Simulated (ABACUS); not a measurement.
TaO

```
CELL_PARAMETERS angstrom
3.06611 0.00000 0.00000
-1.53306 2.65533 0.00000
0.00000 0.00000 3.85502
ATOMIC_POSITIONS crystal
Ta 0.00000 0.00000 0.50000
O 0.00000 0.00000 0.00000
```

Space group P6/mmm; a generated structure, not necessarily the stable one.

All numbers below come from Kohn-Sham DFT of a periodic cell, PBE, PseudoDojo NC SR 0.4.1 PBE standard in ABACUS 3.10.1.

Core electrons are replaced by pseudopotentials, and the valence fields are smoothed inside the atomic spheres.

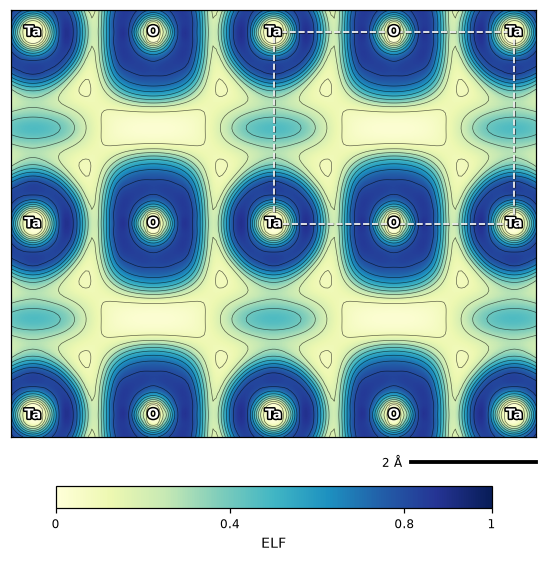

Figure 1. Electron localisation function on the (11̄0) plane of the conventional cell.

Read the bonding off the picture.

Answer.
- The section cuts through Ta and O sites.
- Ta–O (1.93 Å): the ELF peaks at about 0.90 in the valence shell of O, 0.5 Å from its nucleus, and drops to about 0.20 between the two atoms; no localised pair shows between them.
- Ta–Ta (3.07 Å): the ELF is about 0.45 at the midpoint.
- The features right at Ta lie inside the core regions, where the map follows smoothed inner orbitals and isn't to be read closely.

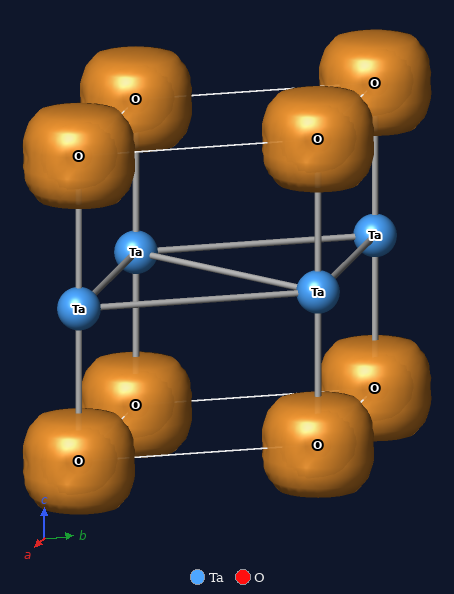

Figure 2. Isosurface of the ELF at 0.8 (orange), seen slightly off an axis. Only the valence region is drawn (cores and ρ < 0.01 e/Å³ removed). Sticks mark near contacts.

Identify the bonds, lone pairs and shells in this picture.

Answer. The surface consists of one region wrapped around O (its valence shell), counted in one cell of 2 atoms. Regions shared between cells count once.

Timing: the PBE single point behind this (2 atoms in its input) needed 45 s on 4 MPI ranks of Intel Xeon 6975P-C (Granite Rapids). The command was `OMP_NUM_THREADS=1 mpirun -np 4 abacus > log`. The host was shared with other jobs, which can slow a run.
